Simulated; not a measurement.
Geometry relaxation, with input and output: SiH5O

- system: SiH5O, multiplicity 2
- method: UHF/6-31G*

The input holds or restrains some coordinates. It belongs to a series of runs on one base structure; here: pulled along the bonds that form and break, towards end A.

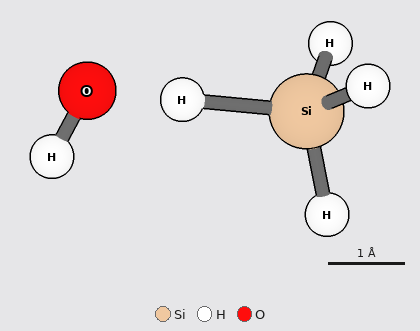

The input geometry (ball-and-stick view, seen at a tilt). Bond lengths as drawn: H–O 1.01 Å and H–Si 1.46 to 1.71 Å.

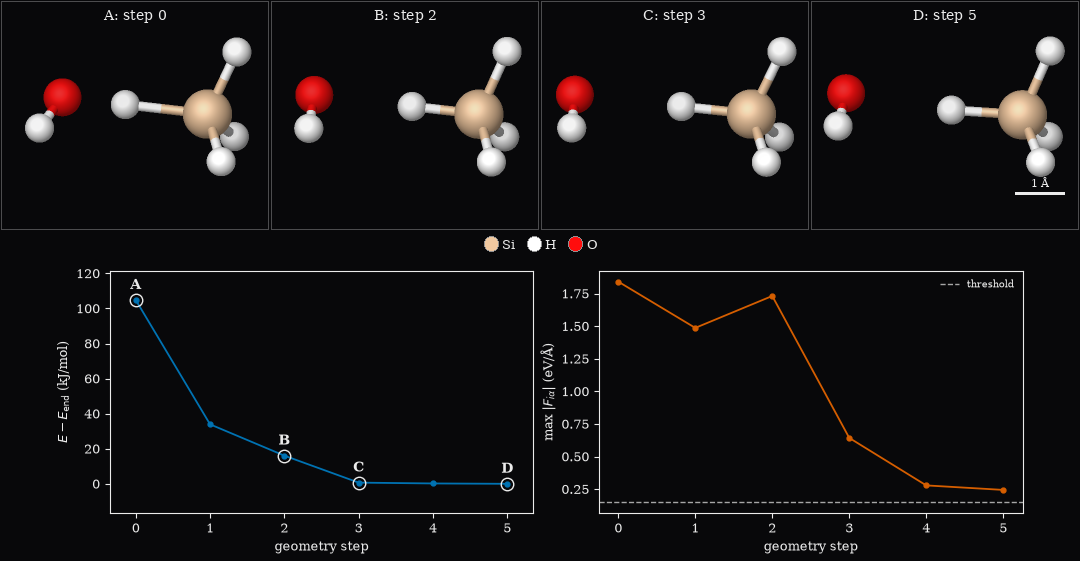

Frames of the restrained relaxation (ball-and-stick view, seen at a tilt) above the curves, on which the letters mark them (the first geometry is step 0 here and step 1 in the log).

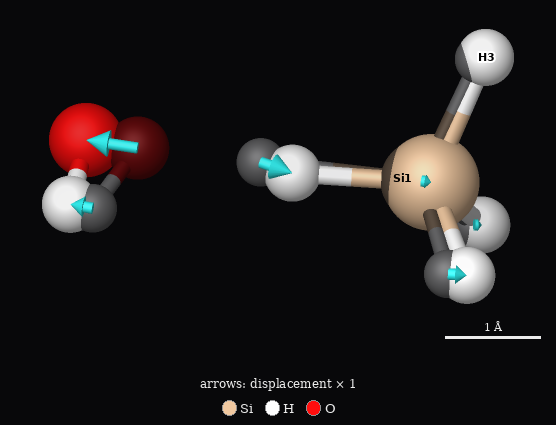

Start (faint) and end (solid) with the displacements as teal arrows, at true length (ball-and-stick view, seen at a tilt). The two geometries are laid on each other by the best rigid fit. The largest move after the best rigid fit is that of O6, 0.55 Å. By element the largest moves are O 0.55 Å, H 0.37 Å, Si 0.10 Å. Among the contacts that change: Si1–H2 1.710 → 1.466 Å, O6–H7 1.010 → 0.958 Å, Si1–H3 1.460 → 1.475 Å. After 5 geometry steps the energy has fallen by 104.8 kJ/mol. The largest force component goes from 1.8 to 0.24 eV/Å. (Atoms are counted from 1 in the order of the input.)

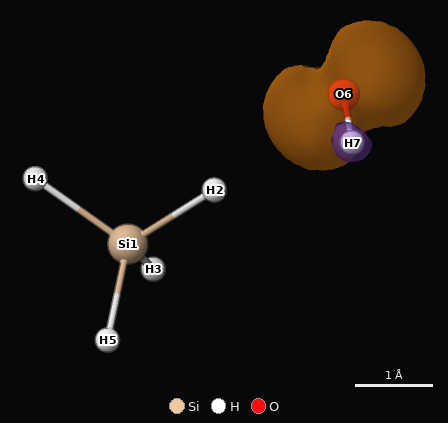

Isosurfaces of the spin density at +0.06 (orange) and −0.06 e/Å³ (purple), seen at an oblique angle. The unpaired spin (1 electron) lies mostly on O6 (about 1.0), in electrons by Hirshfeld's partition.

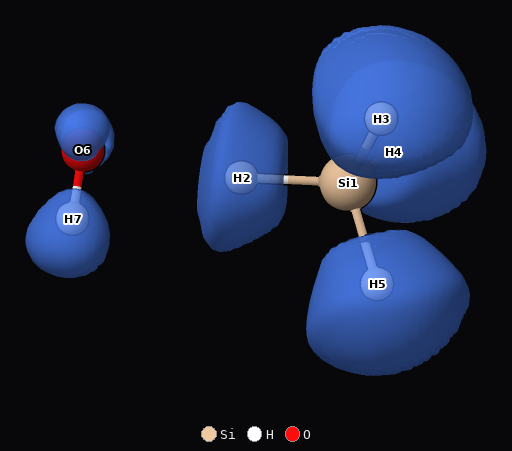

Isosurface of the electron localisation function at 0.9 (blue), seen face on. Core shells and regions of very low density are left out. Values along some short contacts: O–H (0.96 Å): the ELF climbs to about 1 towards the hydrogen, as it does in any bond to H; a covalent bond by its length.

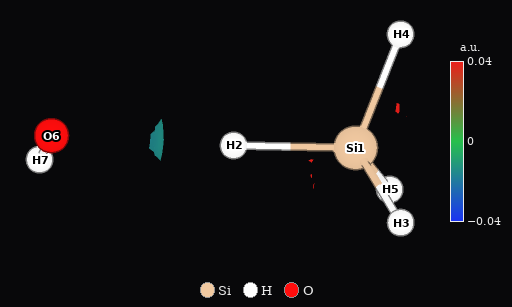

Non-covalent interaction (NCI) plot: the surface where the reduced density gradient is 0.4, for densities under 0.05 a.u., coloured by sign(λ₂)ρ; seen from the side.

The input that produced these results follows, with the program's output.

**Input**
```yaml
crystal:
  periodic: [false, false, false]
  atoms:
    - { symbol: Si, position_ang: [0.0, 0.0, 0.0] }
    - { symbol: H, position_ang: [0.0, 0.0, 1.71] }
    - { symbol: H, position_ang: [1.3768, 0.0, -0.4862] }
    - { symbol: H, position_ang: [-0.6877, 1.1914, -0.4862] }
    - { symbol: H, position_ang: [-0.6877, -1.1914, -0.4862] }
    - { symbol: O, position_ang: [0.0, 0.0, 3.02] }
    - { symbol: H, position_ang: [-0.5144, -0.8011, 3.3571] }
magnetization:
  spin_polarized: true
  initial_magnetization: 1
basis:
  gaussian: { orbitals: "6-31G*" }
hamiltonian:
  xc: hf
relax:
  f_tol: 0.15
  max_steps: 25
  restrain:
    - { distance: [1, 5], at: 2.21, k: 30.0 }
    - { distance: [0, 1], at: 1.46, k: 30.0 }
output:
  orbitals: {}
```

Run as:
```bash
dft run input.yaml --threads 1 --pin off --max-ram 2048MiB --backend cpu --events-out ev --progress --plain --runs-dir out
```

**Output**
```
The last accepted step is kept in [file] (removed where the run ends without a failure and the disk answers)
Engine: dft, aarch64-unknown-linux-gnu
Functional definition: HF
  exchange = exact_x
  correlation = 0
474 factors; integrals over basis functions are off by at most 7.2e-4 eV
mean field evaluation 1: about -9971.5971 eV, gradient 2.3e1 eV
mean field evaluation 2: about -9971.6256 eV, gradient 2.3e1 eV
mean field evaluation 4: about -9974.4600 eV, gradient 3.0e0 eV
mean field evaluation 8: about -9974.7397 eV, gradient 4.1e-1 eV
mean field evaluation 16: about -9973.7999 eV, gradient 6.5e0 eV
mean field evaluation 32: about -9973.6035 eV, gradient 1.9e-1 eV
mean field -9974.74782805 eV, -366.5652215541 hartree, gradient 2.4e-5 eV, S^2 0.798013; 0 other end points of the search recorded, 0 dependent functions left out
the calculation of the forces begins
reference -9974.74782805 eV, -366.5652215541 hartree; 14, 13 occupied and 30, 31 virtual orbitals, 474 factors
relax step   1: F+E_penalty+E_count = -9974.74782805 eV  Δ(F+E_penalty+E_count) = +0.000e0 eV  max|allowed force component| = 1.841e0 eV/Å  E_restraint = 13.08750000 eV  max|allowed force component, restraints' pulls added| = 3.541e1 eV/Å  Δτ_max = 0.0000 Å  (84 SCF iters, accepted)
  distance H 1 - O 5 = 1.3100 Å
  distance Si 0 - H 1 = 1.7100 Å
these checks for a lower state are left out or cut short: starts, cluster_reference, orbital_swaps, neighbouring_geometries, increment
474 factors; integrals over basis functions are off by at most 7.3e-4 eV
mean field evaluation 64: about -9975.4826 eV, gradient 2.4e-5 eV
mean field -9975.48258616 eV, -366.5922234163 hartree, gradient 1.2e-6 eV, S^2 0.760272; 0 other end points of the search recorded, 0 dependent functions left out
the calculation of the forces begins
reference -9975.48258616 eV, -366.5922234163 hartree; 14, 13 occupied and 30, 31 virtual orbitals, 474 factors
relax step   2: F+E_penalty+E_count = -9975.48258616 eV  Δ(F+E_penalty+E_count) = -7.348e-1 eV  max|allowed force component| = 1.487e0 eV/Å  E_restraint = 4.21487990 eV  max|allowed force component, restraints' pulls added| = 1.879e1 eV/Å  Δτ_max = 0.1918 Å  (92 SCF iters, accepted)
  distance H 1 - O 5 = 1.6822 Å
  distance Si 0 - H 1 = 1.5091 Å
these checks for a lower state are left out or cut short: starts, cluster_reference, orbital_swaps, neighbouring_geometries, increment
474 factors; integrals over basis functions are off by at most 7.3e-4 eV
mean field -9975.66755913 eV, -366.5990210478 hartree, gradient 2.5e-7 eV, S^2 0.756015; 0 other end points of the search recorded, 0 dependent functions left out
the calculation of the forces begins
reference -9975.66755913 eV, -366.5990210478 hartree; 14, 13 occupied and 30, 31 virtual orbitals, 474 factors
relax step   3: F+E_penalty+E_count = -9975.66755913 eV  Δ(F+E_penalty+E_count) = -1.850e-1 eV  max|allowed force component| = 1.731e0 eV/Å  E_restraint = 0.50956849 eV  max|allowed force component, restraints' pulls added| = 5.531e0 eV/Å  Δτ_max = 0.2000 Å  (71 SCF iters, accepted)
  distance H 1 - O 5 = 2.0397 Å
  distance Si 0 - H 1 = 1.3895 Å
these checks for a lower state are left out or cut short: starts, cluster_reference, orbital_swaps, neighbouring_geometries, increment
474 factors; integrals over basis functions are off by at most 7.5e-4 eV
mean field -9975.82699488 eV, -366.6048802036 hartree, gradient 5.3e-6 eV, S^2 0.755557; 0 other end points of the search recorded, 0 dependent functions left out
the calculation of the forces begins
reference -9975.82699488 eV, -366.6048802036 hartree; 14, 13 occupied and 30, 31 virtual orbitals, 474 factors
relax step   4: F+E_penalty+E_count = -9975.82699488 eV  Δ(F+E_penalty+E_count) = -1.594e-1 eV  max|allowed force component| = 6.429e-1 eV/Å  E_restraint = 0.00128444 eV  max|allowed force component, restraints' pulls added| = 7.860e-1 eV/Å  Δτ_max = 0.1933 Å  (53 SCF iters, accepted)
  distance H 1 - O 5 = 2.2179 Å
  distance Si 0 - H 1 = 1.4552 Å
these checks for a lower state are left out or cut short: starts, cluster_reference, orbital_swaps, neighbouring_geometries, increment
474 factors; integrals over basis functions are off by at most 7.5e-4 eV
mean field evaluation 96: about -9975.8319 eV, gradient 2.4e-5 eV
mean field -9975.83190887 eV, -366.6050607891 hartree, gradient 1.3e-7 eV, S^2 0.755433; 0 other end points of the search recorded, 0 dependent functions left out
the calculation of the forces begins
reference -9975.83190887 eV, -366.6050607891 hartree; 14, 13 occupied and 30, 31 virtual orbitals, 474 factors
relax step   5: F+E_penalty+E_count = -9975.83190887 eV  Δ(F+E_penalty+E_count) = -4.914e-3 eV  max|allowed force component| = 2.788e-1 eV/Å  E_restraint = 0.00128733 eV  max|allowed force component, restraints' pulls added| = 2.768e-1 eV/Å  Δτ_max = 0.1066 Å  (80 SCF iters, accepted)
  distance H 1 - O 5 = 2.2169 Å
  distance Si 0 - H 1 = 1.4661 Å
these checks for a lower state are left out or cut short: starts, cluster_reference, orbital_swaps, neighbouring_geometries, increment
474 factors; integrals over basis functions are off by at most 7.5e-4 eV
mean field -9975.83404248 eV, -366.6051391979 hartree, gradient 4.8e-6 eV, S^2 0.755508; 0 other end points of the search recorded, 0 dependent functions left out
the calculation of the forces begins
reference -9975.83404248 eV, -366.6051391979 hartree; 14, 13 occupied and 30, 31 virtual orbitals, 474 factors
relax step   6: F+E_penalty+E_count = -9975.83404248 eV  Δ(F+E_penalty+E_count) = -2.134e-3 eV  max|allowed force component| = 2.442e-1 eV/Å  E_restraint = 0.00156015 eV  max|allowed force component, restraints' pulls added| = 2.261e-2 eV/Å  Δτ_max = 0.0625 Å  (54 SCF iters, accepted)
  distance H 1 - O 5 = 2.2180 Å
  distance Si 0 - H 1 = 1.4663 Å
474 factors; integrals over basis functions are off by at most 7.5e-4 eV
mean field evaluation 128: about -9975.8340 eV, gradient 1.9e-5 eV
mean field evaluation 160: about -9975.7979 eV, gradient 7.8e-2 eV
mean field evaluation 192: about -9967.1528 eV, gradient 9.2e0 eV
mean field -9975.83404248 eV, -366.6051391979 hartree, gradient 4.8e-6 eV, S^2 0.755508; 3 other end points of the search recorded, 0 dependent functions left out
the calculation of the forces begins
reference -9975.83404248 eV, -366.6051391979 hartree; 14, 13 occupied and 30, 31 virtual orbitals, 474 factors
Total energy: -9975.83404248 eV, -366.6051391979 hartree
Atom 0 at    -0.002309    -0.003030    -0.104147 Å, force     0.005235     0.007086    -0.211715 eV/Å
Atom 1 at    -0.058215    -0.085500     1.358782 Å, force    -0.014189    -0.020045    -0.052182 eV/Å
Atom 2 at     1.403625     0.017341    -0.550113 Å, force    -0.002409    -0.001638     0.009565 eV/Å
Atom 3 at    -0.683959     1.222740    -0.561382 Å, force    -0.000363    -0.002720     0.008955 eV/Å
Atom 4 at    -0.679417    -1.180516    -0.685013 Å, force     0.002372     0.004111     0.001281 eV/Å
Atom 5 at     0.013942     0.016001     3.573289 Å, force     0.014081     0.020428     0.244158 eV/Å
Atom 6 at    -0.506666    -0.788136     3.597085 Å, force    -0.004727    -0.007221    -0.000062 eV/Å
Dipole moment:    -0.199781    -0.308486     0.021806 e Å
```

**Trajectory as extended XYZ (Å, eV, eV/Å), 6 frames, from step=1 to step=6**
```
7
Properties=species:S:1:pos:R:3:forces:R:3 step=1 energy=-9974.74783
Si    0.0000    0.0000    0.0000    0.0295   0.0150   0.8975
H     0.0000    0.0000    1.7100   -0.1913  -0.2976  -0.9120
H     1.3768    0.0000   -0.4862    0.3141  -0.0168  -0.0299
H    -0.6877    1.1914   -0.4862   -0.1834   0.2834  -0.0401
H    -0.6877   -1.1914   -0.4862   -0.1833  -0.3169  -0.0735
O     0.0000    0.0000    3.0200   -0.9679  -1.5083   1.5339
H    -0.5144   -0.8011    3.3571    1.1824   1.8413  -1.3758
7
Properties=species:S:1:pos:R:3:forces:R:3 step=2 energy=-9975.48259
Si    0.0002    0.0000    0.0091    0.0472   0.0579   0.5080
H     0.0004    0.0007    1.5182   -0.0248  -0.0387  -1.4866
H     1.3806   -0.0004   -0.4853    0.1867  -0.0187  -0.0581
H    -0.6900    1.1947   -0.4854   -0.1166   0.1640  -0.0638
H    -0.6899   -1.1952   -0.4861   -0.1162  -0.2006  -0.0758
O     0.0037    0.0058    3.2004   -0.5041  -0.7856   1.4142
H    -0.5180   -0.8067    3.3576    0.5278   0.8218  -0.2379
7
Properties=species:S:1:pos:R:3:forces:R:3 step=3 energy=-9975.66756
Si    0.0014    0.0018   -0.0289    0.0263   0.0335  -1.5455
H     0.0002    0.0004    1.3607   -0.0133  -0.0205   1.7314
H     1.3872   -0.0005   -0.4913    0.2594  -0.0137  -0.2200
H    -0.6935    1.2005   -0.4915   -0.1443   0.2226  -0.2221
H    -0.6929   -1.2005   -0.4922   -0.1267  -0.2193  -0.2089
O     0.0048    0.0074    3.4003   -0.3934  -0.6128   0.4215
H    -0.5202   -0.8101    3.3713    0.3920   0.6102   0.0436
7
Properties=species:S:1:pos:R:3:forces:R:3 step=4 energy=-9975.82699
Si    0.0070    0.0107   -0.0807   -0.0109  -0.0167  -0.6429
H    -0.0019   -0.0025    1.3744    0.0030   0.0054   0.1721
H     1.3947    0.0043   -0.5894   -0.0379   0.0103   0.0771
H    -0.6922    1.2092   -0.5904    0.0285  -0.0283   0.0767
H    -0.6873   -1.1916   -0.5950    0.0193   0.0330   0.0689
O    -0.0074   -0.0115    3.5923   -0.1436  -0.2240   0.2103
H    -0.5259   -0.8196    3.5173    0.1415   0.2204   0.0378
7
Properties=species:S:1:pos:R:3:forces:R:3 step=5 energy=-9975.83191
Si    0.0043    0.0071   -0.1106    0.0067   0.0099  -0.1647
H    -0.0241   -0.0333    1.3547   -0.0078  -0.0110  -0.0471
H     1.4019    0.0146   -0.5813    0.0044  -0.0032  -0.0050
H    -0.6857    1.2200   -0.5878   -0.0054   0.0027  -0.0063
H    -0.6835   -1.1866   -0.6413   -0.0047  -0.0080  -0.0189
O    -0.0054   -0.0115    3.5714    0.1803   0.2788   0.2387
H    -0.5206   -0.8114    3.6234   -0.1735  -0.2692   0.0034
7
Properties=species:S:1:pos:R:3:forces:R:3 step=6 energy=-9975.83404
Si   -0.0023   -0.0030   -0.1041    0.0052   0.0071  -0.2117
H    -0.0582   -0.0855    1.3588   -0.0142  -0.0200  -0.0522
H     1.4036    0.0173   -0.5501   -0.0024  -0.0016   0.0096
H    -0.6840    1.2227   -0.5614   -0.0004  -0.0027   0.0090
H    -0.6794   -1.1805   -0.6850    0.0024   0.0041   0.0013
O     0.0139    0.0160    3.5733    0.0141   0.0204   0.2442
H    -0.5067   -0.7881    3.5971   -0.0047  -0.0072  -0.0001
```

**Key numbers**

| quantity | value |
| --- | --- |
| outcome | converged under the restraints of the input |
| total energy | −9975.8340 eV |
| mean-field energy | −9975.8340 eV |
| ⟨S²⟩ | 0.756 |
| largest force (length of the vector) at the end, held atoms and coordinates included | 0.245 eV/Å |
| hardware | 1 thread of Arm Neoverse V2, 24 GiB of memory available, shared host |
| wall time | 3.5 s |
| peak memory | 0.095 GiB |
